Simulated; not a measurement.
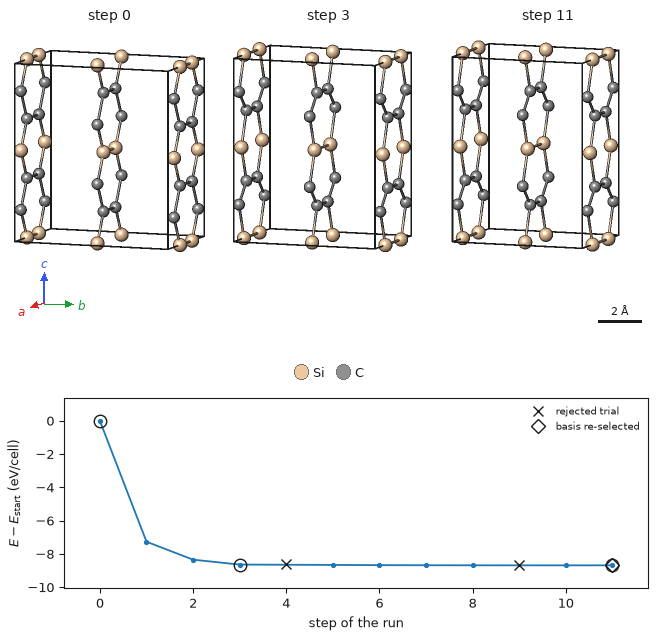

Frames of a relaxation of crystalline SiC2 (a generated structure, set up in Fmmm) (coarse preliminary run), marked on the history of the run. A ball-and-stick model of the conventional cell (4 times the calculation's cell), seen slightly off an axis. Lengths and directions refer to the drawn axes.

These are results of an electronic-structure code, DFT PBE, scalar-relativistic, plane waves, PAW, not measurements. Set-up: plane-wave cutoff 420 eV; k-point mesh 4 × 4 × 4; occupations gaussian; smearing width 0.1 eV; no spin polarisation; cell and atoms relaxed; force threshold 0.04 eV/Å; at most 70 steps.

Describe the path.

Answer. The largest moves relative to the cell, 0.25 Å, are those of Si and C atoms. By element the largest moves are C 0.25 Å, Si 0.25 Å. Cell: a 4.930 → 4.988 Å (+1.2 %), b 7.759 → 6.575 Å (−15.3 %), c 8.538 → 8.868 Å (+3.9 %). Volume −10.9 %. Among the contacts that change: Si–Si 1.643 → 2.155 Å, Si–Si 3.286 → 2.833 Å, C–Si 1.643 → 1.837 Å, C–C 1.643 → 1.451 Å. Among the angles between lasting bonds that change: C–Si–C 120.0° → 136.3°, C–C–C 120.0° → 135.1°, Si–C–C 120.0° → 111.8°. The space group stays Fmmm (No. 69). Over 8 accepted moves (11 points after the start) the energy falls by 8.678 eV per cell of the calculation. Largest force component: 22 eV/Å at the start, 0.012 eV/Å at the end. Pressure: 36.66 GPa at the start and −0.10 GPa at the end. The line search rejected the trial steps at points 4, 9 of the run, counted from 0. At 1 point the geometry stayed and the basis and grid were re-selected for the new cell (energy shift of 1.7 meV per cell of the calculation at most each time). Energy changes below include the shifts from bases selected anew. From step 0 to 3: Si and C atoms move most (0.24 Å), volume −4.3 %, energy −8.633 eV per cell of the calculation. From step 3 to 11: volume −7.0 %, energy −45.2 meV per cell of the calculation.

Timing: the PBE cell relaxation behind this (6 atoms in its input) took 13 s of wall time on one thread of Intel Xeon 6975P-C (Granite Rapids), with a peak memory of 0.37 GiB. The command was `dft run input.yaml --threads 1 --pin off --max-ram 2560MiB --backend cpu --events-out ev --progress --plain --runs-dir out`. The host was shared with other jobs. The program was a development build.
